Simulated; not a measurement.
# 1T-ZrSSe monolayer in a perpendicular field

What dipole does a perpendicular field induce in the 1T-ZrSSe monolayer, and does the gap follow? A positive field points along +c.

Method: plane-wave DFT, r2SCAN-D4, built-in PAW, in the first sound run; inputs show where later runs differ.

### Step 1. The starting structure

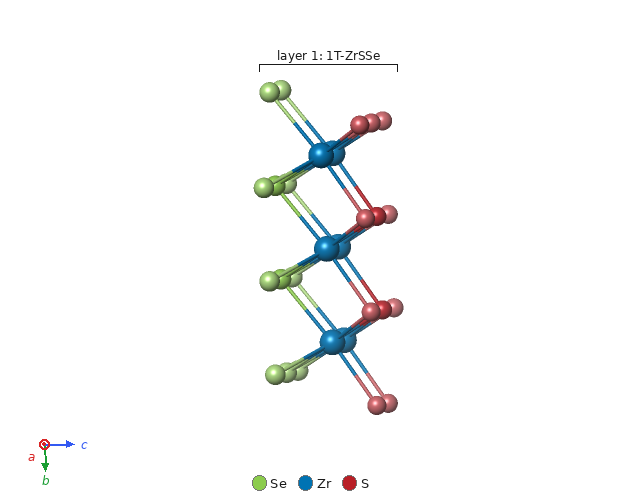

Start, viewed from the side, with the c axis across the page; selenium green, zirconium blue, sulfur red. 1×2×1 cells are drawn. Some periodic images of atoms are drawn too.

The cell holds 3 atoms: 1 Se, 1 Zr and 1 S. Cell: a = 3.740 Å, b = 3.740 Å, c = 21.302 Å, α = 90.0°, β = 90.0°, γ = 120.0°. Vacuum lies along c.

### Step 2. Relaxation

The starting cell is a guess, so the in-plane lattice and the atoms are relaxed first, with the slab cut off from its images along the normal. The program lengthens the vector along the normal by itself, so c and the volume that it reports differ from the typed ones.

input.yaml reads:

```yaml
crystal:
  lattice:
    - [3.74, 0.0, 0.0]
    - [-1.87, 3.2389350102, 0.0]
    - [0.0, 0.0, 21.30225778]
  atoms:
    - { symbol: Se, position: [0.6666666667, 0.3333333333, 0.4224904277] }
    - { symbol: Zr, position: [0.0, 0.0, 0.5057999407] }
    - { symbol: S, position: [0.3333333333, 0.6666666667, 0.5775095723] }
  periodic: [true, true, false]
kpoints:
  mp_grid: { grid: [12, 12, 1] }
hamiltonian:
  xc: r2scan
  dispersion: d4
scf:
  occupations: { method: fermi_dirac, width: 0.05 }
  convergence: { dr2_threshold: 1.0e-09 }
relax:
  f_tol: 0.004
  max_steps: 90
  cell: {}
output:
  write_potential: true
  write_density: true
  volumetric_format: npy
```

Started as:

```bash
$ dft run input.yaml --threads 4 --pin off --max-ram 6144MiB --backend cpu --events-out ev --progress --plain --runs-dir out
```

Numbers of over 12 decimals in the logs are rounded to 6 here.

What it wrote:

```text
Warning: crystal.periodic: the lattice vector that does not repeat stood 0.000° off the slab's normal, 21.302 Å along it as the deck builds it. The run solves the slab on a vector along the normal, 30.405 Å long, with every atom where it was (on the deck's vector they left 18.00 Å outside them, and the widest stretch free of ions among them is 1.77 Å). A fractional position that the run reports is one of the run's ce [...]
Warning: relax.cell: scf.convergence.dr2_threshold = 1e-9 eV is looser than the 1.69539358491e-10 eV advised for a relaxation that steers and ends on the stress (1e-10 eV for each atom of the cell: 3, times the square of relax.cell.stress_2d_tol = 0.05 N/m over 13.3 Å (the atoms' height at the walk's start and 5 Å past either face), 3.759e-2 GPa, over a crystal's default 0.05). What an SCF threshold leaves in a stress goes as its square root, and in the free energy as the threshold itself, and one threshold admits the most on a small cell: [figures from the program's tests cut] Set scf.convergence.dr2_threshold to 1.69539358491e-10 eV or tighter. [rest of the remark cut]
crystal.periodic: the lattice vector that does not repeat stood 0.000° off the slab's normal, 21.302 Å along it as the deck builds it. The run solves the slab on a vector along the normal, 30.405 Å long, with every atom where it was (on the deck's vector they left 18.00 Å outside them, and the widest stretch free of ions among them is 1.77 Å). A fractional position that the run reports is one of the run's cell, which [...]
Engine: dft, aarch64-unknown-linux-gnu
Pseudopotentials: kind: paw
Pseudopotential: Se, paw, valence charge 16, recommended cutoff 500 eV (meta_gga), Se.paw
Pseudopotential: Zr, paw, valence charge 12, recommended cutoff 500 eV (meta_gga), Zr.paw
Pseudopotential: S, paw, valence charge 6, recommended cutoff 500 eV (meta_gga), S.paw
Functional definition: r2SCAN
  parameter k0 = 0.174
  parameter k1 = 0.065
  parameter a1 = 4.9479
  exchange = r2scan_x(k0 = k0, k1 = k1, a1 = a1)
  correlation = r2scan_c
Crystal: 3 atoms, lattice volume = 368.309 Å³
Basis set: ecut = 500 eV, 9279 PW (Γ), exchange–correlation on 120×120×900 points (64 copies of the dense FFT grid, shifted against one another)
Bands: 21, of which v1, the nominal top of the filled ones, is band 17 counted from 1 (16 counted from 0)
Symmetry: 6 space group operations
Space group: P3m1 (ITA 156), of the structure as read, at distance tolerance 7.2e-5 Å
k-points: 19 of 144 (time reversal used)
Non-local potential: Se, projectors of the file, l = 0: 2, l = 1: 2, l = 2: 3, l = 3: 1
Non-local potential: Zr, projectors of the file, l = 0: 3, l = 1: 2, l = 2: 2, l = 3: 2
Non-local potential: S, projectors of the file, l = 0: 2, l = 1: 2, l = 2: 2
PAW form: soft (Blöchl's): semilocal exchange-correlation on the pseudo side does not see the compensation charge
PAW frozen core: Se, regenerated for the run's functional (the file was generated under x = pbe(κ = 0.804, μ = 0.219515), c = pbe(β = 0.066725))
PAW frozen core: Zr, regenerated for the run's functional (the file was generated under x = pbe(κ = 0.804, μ = 0.219515), c = pbe(β = 0.066725))
PAW frozen core: S, regenerated for the run's functional (the file was generated under x = pbe(κ = 0.804, μ = 0.219515), c = pbe(β = 0.066725))
PAW one-centre angular grid: Se, 590 points (default); XC on 160 Gauss nodes
PAW one-centre angular grid: Zr, 590 points (default); XC on 160 Gauss nodes
PAW one-centre angular grid: S, 302 points (default); XC on 160 Gauss nodes
Initial density: superposition of atomic densities (neutral atoms: chi_scale 0, normalization atom), corrected by the library's trained network
Initial wavefunctions: pseudopotential atomic-orbital guess
Functional: x = r2scan, c = r2scan; τ floored in thin density (d = 2e-4 eV/Å³)
SCF iter   1: F=—  HF=-10583.947988 eV  |F-HF|=—  |Δ(HF+E_count)|=         —  Δρ=4.60e-3  dr2=3.51e-1  dr2_τ=2.52e-2  ethr=1.77e-3  ⟨swp⟩=11.1  Hψ=2789  notcnv=0
preconditioner: auto → none  [insulator: Δε(μ)=0.879 eV  Ē_g=7.868 eV  σ=0.050 eV  W_gap=1.00  n_scr=16 (ndim 8)  ℏωp=7.7 eV  f_vac=0.769  D(μ)=0.00/eV (n_scr^D=0)  ε∞_Penn≈2.0]
SCF iter   2: F=—  HF=-10584.248005 eV  |F-HF|=—  |Δ(HF+E_count)|=   3.00e-1  Δρ=1.01e-2  dr2=3.42e0  dr2_τ=4.35e-2  ethr=1.03e-3  ⟨swp⟩=5.2  Hψ=1052  notcnv=0  recentre
preconditioner: auto → LDOS  [metal: Δε(μ)=0.116 eV  Ē_g=7.386 eV  σ=0.050 eV  W_gap=0.48  n_scr=16 (ndim 8)  ℏωp=7.7 eV  f_vac=0.769  D(μ)=0.33/eV (n_scr^D=2)  β→1.0]
SCF iter   3: F=—  HF=-10583.931571 eV  |F-HF|=—  |Δ(HF+E_count)|=   3.16e-1  Δρ=2.16e-3  dr2=8.22e-2  dr2_τ=7.20e-4  ethr=1.03e-3  ⟨swp⟩=3.9  Hψ=793  notcnv=0
SCF iter   4: F=—  HF=-10583.925024 eV  |F-HF|=—  |Δ(HF+E_count)|=   6.55e-3  Δρ=7.02e-4  dr2=4.37e-3  dr2_τ=1.60e-4  ethr=2.42e-4  ⟨swp⟩=2.5  Hψ=677  notcnv=0
SCF iter   5: F=—  HF=-10583.925578 eV  |F-HF|=—  |Δ(HF+E_count)|=   5.54e-4  Δρ=2.60e-4  dr2=7.89e-4  dr2_τ=1.41e-5  ethr=1.29e-5  ⟨swp⟩=2.9  Hψ=729  notcnv=0
SCF iter   6: F=—  HF=-10583.925476 eV  |F-HF|=—  |Δ(HF+E_count)|=   1.02e-4  Δρ=6.66e-5  dr2=3.27e-5  dr2_τ=1.34e-6  ethr=2.32e-6  ⟨swp⟩=2.9  Hψ=603  notcnv=0
SCF iter   7: F=—  HF=-10583.925483 eV  |F-HF|=—  |Δ(HF+E_count)|=   7.42e-6  Δρ=1.83e-5  dr2=2.51e-6  dr2_τ=1.14e-7  ethr=9.62e-8  ⟨swp⟩=3.0  Hψ=717  notcnv=0
SCF iter   8: F=—  HF=-10583.925490 eV  |F-HF|=—  |Δ(HF+E_count)|=   6.57e-6  Δρ=5.37e-6  dr2=1.07e-7  dr2_τ=1.14e-8  ethr=7.38e-9  ⟨swp⟩=3.0  Hψ=694  notcnv=0
SCF iter   9: F=—  HF=-10583.925490 eV  |F-HF|=—  |Δ(HF+E_count)|=   2.85e-8  Δρ=2.11e-6  dr2=2.31e-8  dr2_τ=5.30e-10  ethr=3.13e-10  ⟨swp⟩=3.3  Hψ=804  notcnv=0
SCF iter  10: F=—  HF=-10583.925490 eV  |F-HF|=—  |Δ(HF+E_count)|=   2.60e-9  Δρ=4.83e-7  dr2=1.56e-9  dr2_τ=4.05e-11  ethr=6.81e-11  ⟨swp⟩=3.3  Hψ=805  notcnv=0
SCF iter  11: F=-10583.925490 eV  HF=-10583.925490 eV  |F-HF|=1.02e-10  |Δ(HF+E_count)|=  3.89e-10  Δρ=8.40e-8  dr2=9.72e-11  dr2_τ=2.08e-12  ethr=2.94e-12  ⟨swp⟩=11.6  Hψ=2933  notcnv=0
SCF 1 converged in 11 iterations: F = -10583.925490 eV  dr2 = 9.72e-11
  greatest PAW one-centre occupation: 1.000 electrons in one spin orbital (limit 2), on the Se atom at site 0 (counted from 0), in its partial waves of l = 2
relax step   1: F+E_penalty+E_count = -10583.92549010 eV  Δ(F+E_penalty+E_count) = +0.000e0 eV  max|allowed force component| = 1.603e0 eV/Å  Δτ_max = 0.0000 Å  P = -2.939 N/m  Ω = 368.309 Å³  fix = [c, alpha, beta]  reactions: c -0.000 N/m  (11 SCF iters, accepted)
Crystal: 3 atoms, lattice volume = 366.395 Å³
Initial density: handed on by an earlier stage of this run
[...]
preconditioner: auto → none  [insulator: Δε(μ)=1.155 eV  Ē_g=8.074 eV  σ=0.050 eV  W_gap=1.00  n_scr=16 (ndim 8)  ℏωp=7.7 eV  f_vac=0.778  D(μ)=0.00/eV (n_scr^D=0)  ε∞_Penn≈1.9]
SCF iter   2: F=—  HF=-10584.175505 eV  |F-HF|=—  |Δ(HF+E_count)|=   6.62e-3  Δρ=1.65e-3  dr2=4.51e-2  dr2_τ=1.56e-3  ethr=6.41e-5  ⟨swp⟩=3.6  Hψ=874  notcnv=0
SCF iter   3: F=—  HF=-10584.168244 eV  |F-HF|=—  |Δ(HF+E_count)|=   7.26e-3  Δρ=5.29e-4  dr2=2.58e-3  dr2_τ=1.81e-5  ethr=6.41e-5  ⟨swp⟩=2.4  Hψ=625  notcnv=0
SCF iter   4: F=—  HF=-10584.167789 eV  |F-HF|=—  |Δ(HF+E_count)|=   4.55e-4  Δρ=2.98e-4  dr2=4.88e-4  dr2_τ=1.23e-5  ethr=7.60e-6  ⟨swp⟩=3.2  Hψ=655  notcnv=0
SCF iter   5: F=—  HF=-10584.167821 eV  |F-HF|=—  |Δ(HF+E_count)|=   3.12e-5  Δρ=8.79e-5  dr2=2.41e-5  dr2_τ=1.53e-6  ethr=1.44e-6  ⟨swp⟩=3.2  Hψ=780  notcnv=0
SCF iter   6: F=—  HF=-10584.167834 eV  |F-HF|=—  |Δ(HF+E_count)|=   1.38e-5  Δρ=4.79e-5  dr2=9.88e-6  dr2_τ=9.75e-7  ethr=7.10e-8  ⟨swp⟩=2.9  Hψ=834  notcnv=0
SCF iter   7: F=—  HF=-10584.167832 eV  |F-HF|=—  |Δ(HF+E_count)|=   2.82e-6  Δρ=1.37e-5  dr2=7.14e-7  dr2_τ=2.93e-8  ethr=2.90e-8  ⟨swp⟩=2.8  Hψ=645  notcnv=0
SCF iter   8: F=—  HF=-10584.167843 eV  |F-HF|=—  |Δ(HF+E_count)|=   1.19e-5  Δρ=3.02e-6  dr2=3.14e-8  dr2_τ=2.98e-9  ethr=2.10e-9  ⟨swp⟩=3.6  Hψ=907  notcnv=0
SCF iter   9: F=—  HF=-10584.167843 eV  |F-HF|=—  |Δ(HF+E_count)|=   4.32e-9  Δρ=1.34e-6  dr2=6.96e-9  dr2_τ=2.66e-10  ethr=9.25e-11  ⟨swp⟩=3.2  Hψ=859  notcnv=0
SCF iter  10: F=-10584.167843 eV  HF=-10584.167843 eV  |F-HF|=2.44e-10  |Δ(HF+E_count)|=   3.32e-9  Δρ=3.04e-7  dr2=3.06e-10  dr2_τ=8.78e-11  ethr=2.94e-12  ⟨swp⟩=10.1  Hψ=3378  notcnv=0
SCF 3 converged in 10 iterations: F = -10584.167843 eV  dr2 = 3.06e-10
relax step   3: F+E_penalty+E_count = -10584.16784349 eV  Δ(F+E_penalty+E_count) = -2.180e-2 eV  max|allowed force component| = 5.472e-2 eV/Å  Δτ_max = 0.0436 Å  P = -0.151 N/m  Ω = 369.037 Å³  energy of the carried Pulay correction = -2.896e-5 eV  fix = [c, alpha, beta]  reactions: c -0.000 N/m  (10 SCF iters, accepted)
[...]
relax step   4: F+E_penalty+E_count = -10584.16809411 eV  Δ(F+E_penalty+E_count) = -2.506e-4 eV  max|allowed force component| = 4.968e-3 eV/Å  Δτ_max = 0.0038 Å  P = -0.008 N/m  Ω = 368.750 Å³  energy of the carried Pulay correction = -1.758e-5 eV  fix = [c, alpha, beta]  reactions: c -0.000 N/m  (8 SCF iters, accepted)
[...]
relax step   5: F+E_penalty+E_count = -10584.16809655 eV  Δ(F+E_penalty+E_count) = -2.442e-6 eV  max|allowed force component| = 1.062e-3 eV/Å  Δτ_max = 0.0002 Å  P = +0.000 N/m  Ω = 368.719 Å³  energy of the carried Pulay correction = -1.634e-5 eV  fix = [c, alpha, beta]  reactions: c +0.000 N/m  (6 SCF iters, accepted)
Initial wavefunctions: pseudopotential atomic-orbital guess (no wavefunctions were taken with the density)
iter 1 solved again at ethr=5.99e-8 eV; its pass at ethr=3.10e-3 eV (dr2=2.04e-5 eV) is discarded
SCF iter   1: F=—  HF=-10584.168050 eV  |F-HF|=—  |Δ(HF+E_count)|=         —  Δρ=5.25e-6  dr2=2.74e-9  dr2_τ=1.60e-9  ethr=5.99e-8  ⟨swp⟩=5.9  Hψ=4714  notcnv=0
eigensolver tolerance schedule: the retry pair's looser diagonalisation over-reported the residual by 7438.33 of it (diagonalisation noise at 0.17 of the residual, at the tolerance the schedule requests for it); recorded, not acted on — ethr = c·dr2/N_el stays at c = 1.0e-1
SCF iter   2: F=—  HF=-10584.168093 eV  |F-HF|=—  |Δ(HF+E_count)|=   4.28e-5  Δρ=2.67e-6  dr2=3.40e-9  dr2_τ=3.54e-9  ethr=8.06e-12  ⟨swp⟩=6.3  Hψ=1552  notcnv=0
SCF iter   3: F=—  HF=-10584.168100 eV  |F-HF|=—  |Δ(HF+E_count)|=   6.95e-6  Δρ=1.76e-6  dr2=6.92e-9  dr2_τ=1.23e-9  ethr=8.06e-12  ⟨swp⟩=3.7  Hψ=810  notcnv=0
SCF iter   4: F=-10584.168110 eV  HF=-10584.168108 eV  |F-HF|=2.16e-6  |Δ(HF+E_count)|=   8.03e-6  Δρ=7.22e-7  dr2=9.77e-10  dr2_τ=1.92e-10  ethr=2.94e-12  ⟨swp⟩=13.8  Hψ=3657  notcnv=0
SCF 6 converged in 4 iterations: F = -10584.168110 eV  dr2 = 9.77e-10
relax step   6: F+E_penalty+E_count = -10584.16810981 eV  Δ(F+E_penalty+E_count) = -1.326e-5 eV  max|allowed force component| = 1.096e-3 eV/Å  Δτ_max = 0.0000 Å  P = -0.000 N/m  Ω = 368.719 Å³  fix = [c, alpha, beta]  reactions: c -0.000 N/m  stress off target by 5.60e-7 N/m on what of the cell is left free  SCF on the basis re-selected at this cell (its energy is not comparable with the rows above)  (4 SCF iters)
basis re-selected at this cell: Δ(F+E_penalty+E_count) = -1.326e-5 eV, ΔP = -0.000 N/m vs the last step (what re-selecting the basis moved, of the pressure what is left beyond the Pulay correction that the steps carried, after the strain that the cell walked since its last selection, with what the two solves' SCF thresholds leave and, on support functions, any second-order correction that the steps lacked; it is no m [...]
WARN: The output density's exchange-correlation potential varies sharply where the density is thin. Do not read a vacuum level from v_tot or v_xc, or from such a field of the output density. On a cell that repeats whose density bears no net charge and no dipole along the vacuum's axis use v_es (v_loc + v_h of the components); under efield.dipole_correction with no amplitude use v_es + v_field, which holds any externa [...]
SCF converged after 4 iterations
Free energy (F): -10584.168110 eV
Harris-Foulkes:  -10584.168108 eV  (|F-HF|=2.16e-6)
Internal energy: -10584.168109 eV  (E = F + TS)
E sigma→0 (E₀):  -10584.168109 eV
Entropy (-TS):   -0.000001 eV (-0.000 meV/atom)
Fermi energy:    -5.701045 eV
--- Per-component energies (eV) ---
  E_band       = -1033.887807
  E_kinetic    = 557.341856
  E_local      = -56562.311691  (includes V_loc(G=0)·N_el)
  E_nonlocal   = -490.345063
  E_hartree    = 27864.457183
  E_xc         = -346.734942
  E_vxc        = -412.556952  (∫ρ·V_xc dr)
  E_paw        = -5504.198960  (= ΣΔE_a)
  E_vpaw       = 122.829920  (= ΣTr[D̂ρ^β])
  E_aug_tail   = -0.000198  (compensation charges beyond the density's cutoff)
  E_vtau       = 22.237830  (kinetic-family band-sum trace: ∫τ·v_τ [+ j·A + Jᵃ·Aᵃ] dr)
  E_ewald      = 23899.855659
  E_disp       = -0.192673  (pairwise vdW)
  E_core_change = -2.039279  (= ΣΔE_core)
  E_smearing   = -0.000001  (= −TS)
  E_closure    = 0.000000  (closes the sum)
  Σ components = -10584.168110   (vs F -10584.168110, Δ=0.00e0)
--- Forces (eV/Å), atoms counted from 1 ---
  atom   1  Se    -0.00000000     0.00000000    -0.00059995
  atom   2  Zr     0.00000000    -0.00000000     0.00109551
  atom   3  S      0.00000000    -0.00000000    -0.00049644
  max |Σ_I F_I| component: 8.74e-7 eV/Å
--- 2D stress c σ (N/m, compression-positive) ---
       -0.000001       0.000000      -0.000000
        0.000000      -0.000001      -0.000000
       -0.000000      -0.000000      -0.000000
  P = ½ c Tr σ = -0.0000 N/m
--- Band table (eV; the first three rows and the last of 19) ---
  k-point 0: bands = [... 13 lower, -9.1899, -7.2975, -6.2289, -6.2289, -4.6305, -4.6305, -3.7074, -1.0775]
  k-point 1: bands = [... 13 lower, -9.1543, -7.1618, -6.7082, -6.4447, -4.5497, -4.3721, -3.5931, -1.4512]
  k-point 2: bands = [... 13 lower, -9.0680, -7.7397, -6.8677, -6.8258, -4.6006, -3.8854, -3.3368, -1.8571]
  k-point 18: bands = [... 13 lower, -9.5633, -8.4143, -8.2014, -8.1162, -3.8886, -3.3314, -3.0351, -1.2793]
  the weakly bound empty levels are not read free of the cell's end (no_gap_told)
--- Relaxed structure (5 steps of the walk, 5 accepted, 1 SCFs on fresh bases) ---
  F+E_penalty+E_count = -10584.16810981 eV   max|allowed force component| = 1.096e-3 eV/Å   (the final SCF, on the basis selected at the relaxed cell)
  cell:  # Å, volume = 368.7191 Å³
    - [3.742083, 0.0, 0]
    - [-1.871042, 3.240739, 0]
    - [0, 0, 30.404516]
  atoms:
    - { symbol: Se, position: [0.666667, 0.333333, 0.301105] }
    - { symbol: Zr, position: [0, 0, 0.354232] }
    - { symbol: S, position: [0.333333, 0.666667, 0.399669] }
```

It took 68 s on 4 threads of Arm Neoverse V1, shared host; peak memory 1.4 GiB.

Step by step:

| step | energy less that of the first step (eV) | largest force component (eV/Å) | volume (Å³) |
| --- | --- | --- | --- |
| 1 | 0.0000 | 1.6031 | 368.31 |
| 2 | -0.2206 | 0.5533 | 366.39 |
| 3 | -0.2424 | 0.0547 | 369.04 |
| 4 | -0.2426 | 0.0050 | 368.75 |
| 5 | -0.2426 | 0.0011 | 368.72 |
| 6* | -0.2426 | 0.0011 | 368.72 |

Relaxation steps marked * repeat the geometry before them on a plane-wave basis chosen anew for their cell, so energy and pressure can jump there.

Forces are held to the 6 operations that the run works with; a distortion that breaks them can't arise in this run.

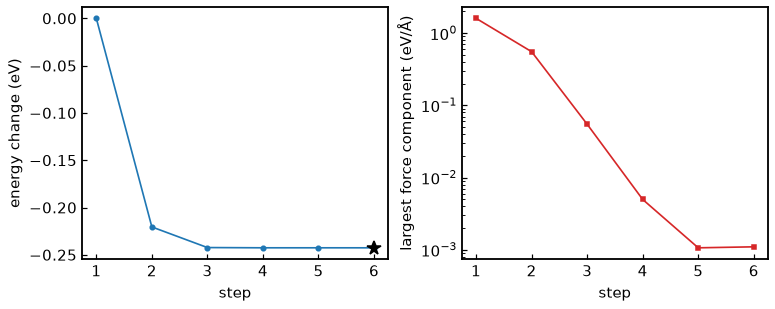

Energy and largest force along the relaxation. Stars mark steps on a basis chosen anew.

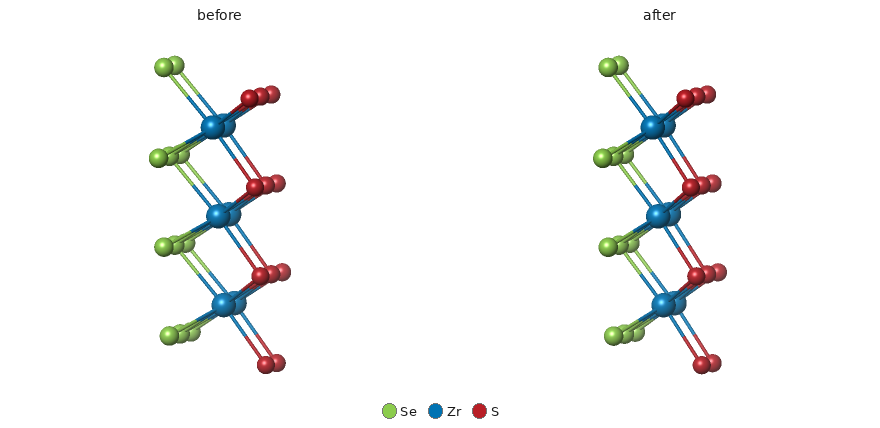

The structure before and after the relaxation, drawn at the same scale.

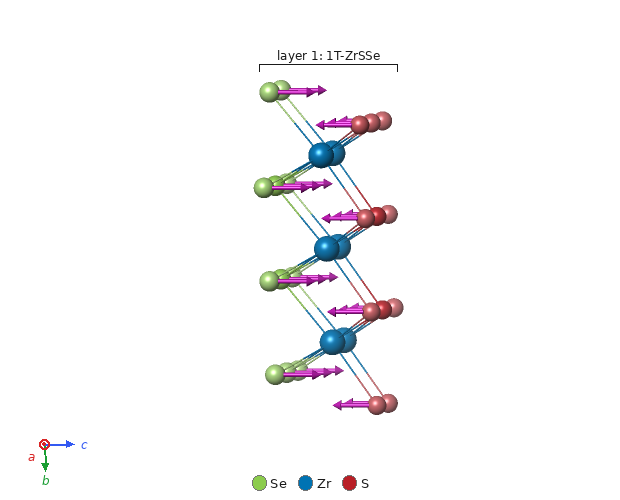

Displacements in the relaxation, exaggerated, measured against the changing cell; the longest in the cell stands for 0.15 Å. 1×2×1 cells are drawn. Some periodic images of atoms are drawn too.

| cell as run | before | after | change |
| --- | --- | --- | --- |
| a (Å) | 3.740 | 3.742 | +0.1 % |
| b (Å) | 3.740 | 3.742 | +0.1 % |

The atoms that moved most (Å, along periodic axes as changes of fractional coordinates times the final cell, across vacuum about the mean position):

| atom | dx | dy | dz | length |
| --- | --- | --- | --- | --- |
| Se1 | 0.000 | 0.000 | 0.155 | 0.155 |
| S3 | 0.000 | 0.000 | -0.151 | 0.151 |

Final coordinates:

```
Se Zr S
1.0
     3.74208    0.00000    0.00000
    -1.87104    3.24074    0.00000
     0.00000    0.00000   30.40452
Se Zr S
1 1 1
Direct
  0.66667 0.33333 0.30111
  0.00000 0.00000 0.35423
  0.33333 0.66667 0.39967
```

The lattice constant a goes from 3.740 to 3.742 Å.

(Part 1 of 4 ends here.)

[Logs are printed without paths, hosts, clocks, repeated set-up lines and the standing remarks that a program may print on its own settings, such as how far it seeks lower states.]

[Hosts, paths, dates, database ids (printed as entryN), source tags and the programs' standing remarks are cut or masked in the printed files.]

[Maps of the electrostatic potential energy from the program leave out the sawtooth potential of an applied field or a dipole correction, so their vacuum need not be flat; planar profiles and work functions include it.]
